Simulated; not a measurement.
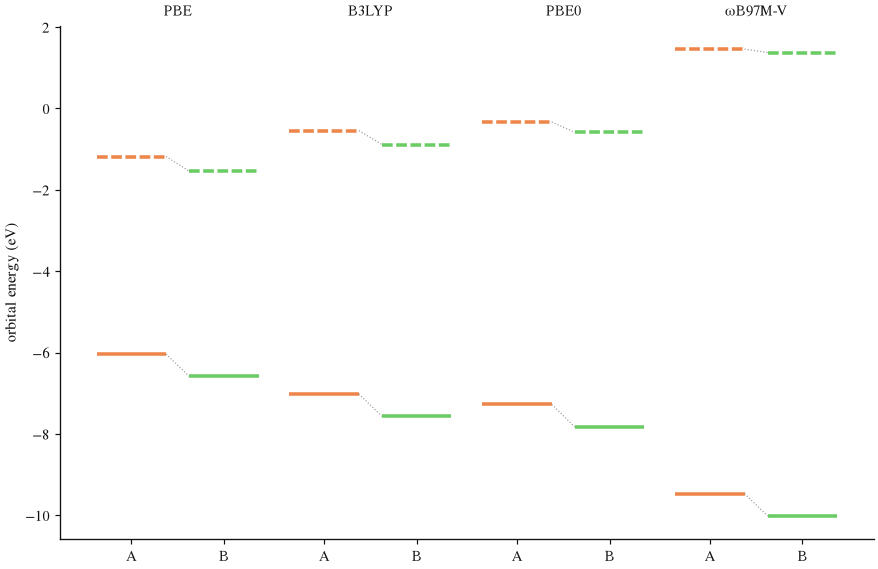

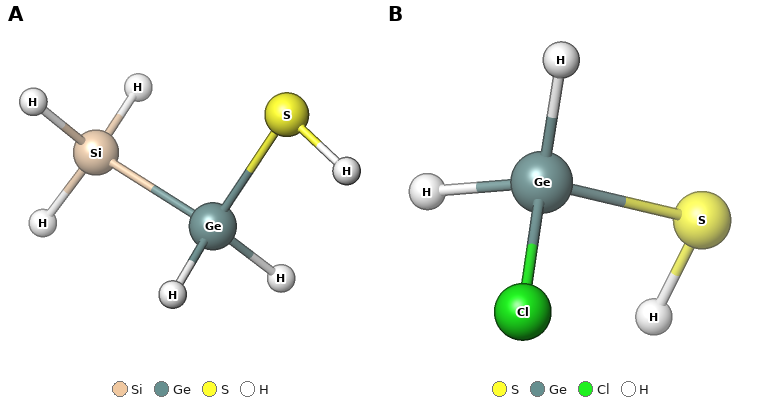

One change: A, GeSiH₆S (SMILES [SiH3][GeH2][SH]), becomes B, GeH₃SCl (SMILES [SH][GeH2][Cl]). SiH₃ on Ge is replaced by Cl. HOMO (solid) and LUMO (dashed) computed in def2-TZVPP at PBE0-D4/def2-TZVP geometries, both minima by their frequencies, gas phase. Empty levels above zero depend strongly on the basis.

What does the change do to HOMO and LUMO?

Answer. PBE: the HOMO falls by 0.55 eV, the LUMO falls by 0.36 eV, and the separation goes from 4.86 to 5.04 eV. B3LYP: the HOMO falls by 0.55 eV, the LUMO falls by 0.34 eV, and the separation goes from 6.47 to 6.68 eV. PBE0: the HOMO falls by 0.56 eV, the LUMO falls by 0.26 eV, and the separation goes from 6.94 to 7.24 eV. ωB97M-V: the HOMO falls by 0.55 eV, the LUMO falls by 0.08 eV, and the separation goes from 10.92 to 11.39 eV.

Do the functionals agree on the effect?

Answer. They agree on the direction for both levels; the HOMO shift lies between −0.56 and −0.55 eV and the LUMO shift between −0.36 and −0.08 eV, while the separations themselves differ by up to 6.4 eV between functionals.
